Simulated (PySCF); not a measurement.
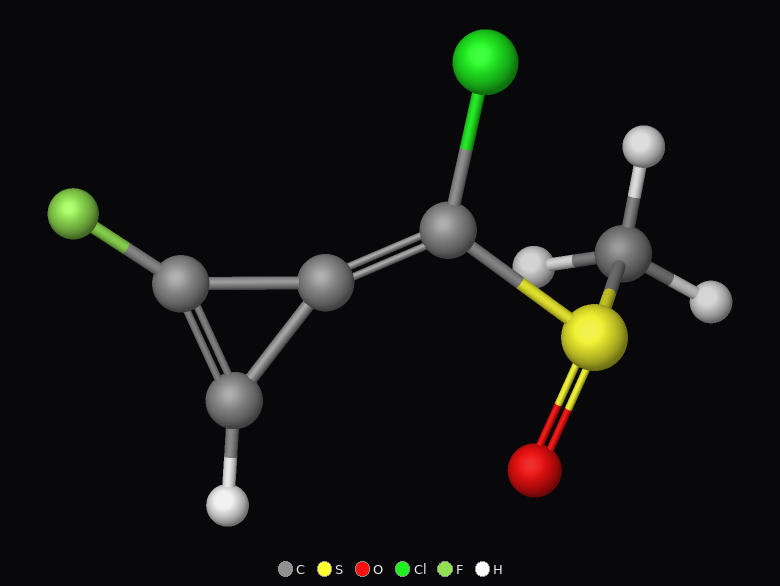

Geometry: an end point of a reaction path computed with GFN2-xTB. Method: PBE0/pcSseg-1, gas phase (PySCF 2.14.0).

What does the calculation give?

The species is C₅H₄ClFOS (`C[S@](=O)/C(Cl)=C1C=C\1F`).
- dipole moment: 1.65 D
- HOMO energy (Kohn–Sham orbital): −6.45 eV
- LUMO energy (Kohn–Sham orbital): −0.78 eV
- HOMO–LUMO gap: 5.67 eV

Run time: the PBE0/pcSseg-1 NMR shielding run behind this (13 atoms in its input) needed 87 s of wall time on one thread (processor not recorded).
